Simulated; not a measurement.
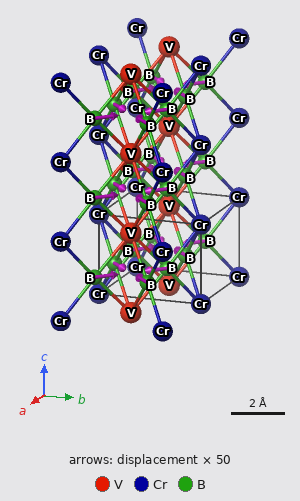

A relaxation of solid VCrB₄ (a generated structure, set up in P4/mmm) (coarse preliminary run). The starting structure is drawn; purple arrows show the displacements (the part carried along by the change of the cell is left out), 50 times their true length.

A ball-and-stick model of the cell of the calculation, repeated 2 × 1 × 3 with one cell outlined, seen slightly off an axis.

All numbers below come from DFT PBE, scalar-relativistic, plane waves, PAW. (plane-wave cutoff 420 eV; k-point mesh 4 × 4 × 6; occupations gaussian; smearing width 0.1 eV; collinear spin; cell and atoms relaxed; force threshold 0.04 eV/Å; at most 70 steps)

What happened in the run?

The largest moves relative to the cell, 0.020 Å, are those of B atoms. Cr and V stay in place. The volume changes by −0.1 %, with a = b 4.121 → 4.165 Å (+1.1 %), c 3.120 → 3.051 Å (−2.2 %). Some distances before and after: V–V 3.120 → 3.051 Å, Cr–V 2.914 → 2.945 Å, B–V 2.166 → 2.139 Å. Among the angles between lasting bonds that change: Cr–B–Cr 95.8° → 93.1°. The space group stays P4/mmm (No. 123). After 4 accepted moves (6 points after the start) the energy has fallen by 6.3 meV per atom. The largest force component goes from 0.13 to 0.0091 eV/Å. Pressure: −0.36 GPa at the start and 0.22 GPa at the end. The line search rejected the trial step at point 3 of the run. At 1 point the geometry stayed and the basis and grid were re-selected for the new cell (energy shift of less than 0.05 meV per atom at most each time). The run took 15 s on 1 thread of AMD EPYC 9R45 96-Core Processor (Zen 5), with other jobs on the host, peak memory 0.45 GiB.

Limits of the set-up: the k-point mesh is coarse for a cell with partly filled bands.
